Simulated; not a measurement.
# Work function of Au(110) under C

PBE in the unnamed code; the work function is that of the covered face.

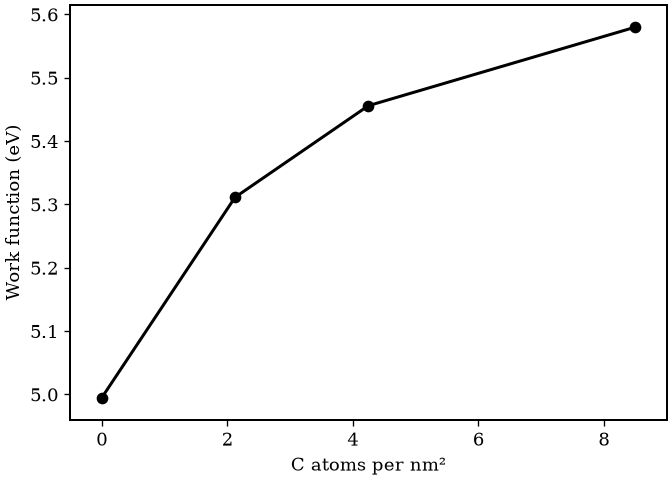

The clean face has 4.99 eV. With C the work function rises to 5.58 eV at 8.5 per nm², the densest layer that was run. C was placed in hollows in every run. Whether layers this dense form on the real surface, or with other sites, isn't tested.

Values given without a source come from calculations.

Measured cost of this study's runs, whether or not they are used above (unnamed code, PBE, cutoff 420 eV), all on 4 threads of Arm Neoverse V1, shared host:

| run | formula | atoms | k-mesh | wall time |
| --- | --- | --- | --- | --- |
| relaxation of atoms | Au | 5 | 7×10×1 | 34 s |
| relaxation of atoms and DOS | Au20C | 21 | 4×5×1 | 15 min |
| relaxation of atoms and DOS | Au10C | 22 | 4×5×1 | 6.8 min |
| relaxation of atoms | Au5C | 6 | 7×10×1 | 81 s |
